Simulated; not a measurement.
# Zone-centre vibrations of BeS

BeS in the hexagonal space group P6₃/mmc, a = 3.437 Å and c = 7.598 Å. Zone-centre modes computed with PBEsol by finite displacements in a 1 × 1 × 1 supercell (a plane-wave cutoff of 420 eV and 9 × 9 × 4 k-points in the supercell), at the computed lattice constants. Each line is drawn with a width of 6 cm⁻¹, chosen for the plot; the lines are those of transverse modes, and the longitudinal ones of polar modes lie higher.

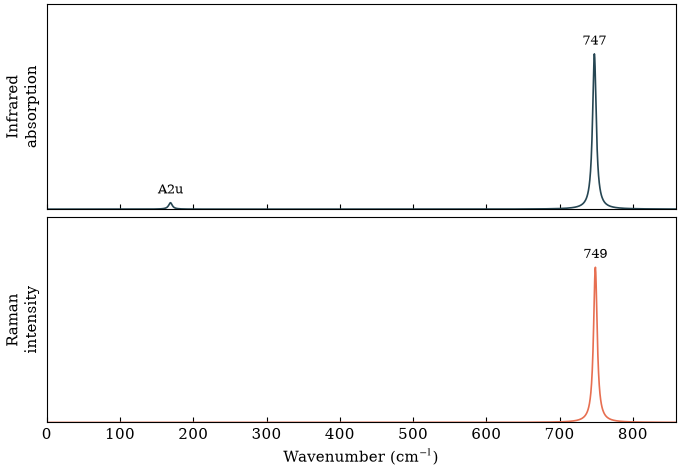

The primitive cell has four atoms, so there are 9 optical modes at the zone centre; they fall on six frequencies. In the infrared spectrum the mode at 747.5 cm⁻¹ stands out. Only the mode at 748.8 cm⁻¹ shows in the Raman spectrum. The crystal has a centre of inversion, so no mode shows in both spectra. The modes at 13, 55 and 221 cm⁻¹ have next to no strength in either spectrum.

| frequency (cm⁻¹) | modes | infrared (strongest = 100) | Raman (strongest = 100) |
| --- | --- | --- | --- |
| 13.4 | 2 | 0 | 0 |
| 55.1 | 1 | 0 | 0 |
| 168.8 | 1 | 4.2 | 0 |
| 221.0 | 1 | 0 | 0 |
| 747.5 | 2 | 100 | 0 |
| 748.8 | 2 | 0 | 100 |

The structure was drawn up for calculations; no measured crystal of this kind stands behind it. Its layers are held together partly by dispersion forces, which PBEsol leaves out, so spacings and soft modes between them are uncertain.

Cost of the run (DFPT phonons and Raman tensors, PBEsol, BeS, 4 atoms, k-mesh 9×9×4, cutoff 420 eV): 1.9 min of wall time on 4 threads of Arm Neoverse V2, shared host.
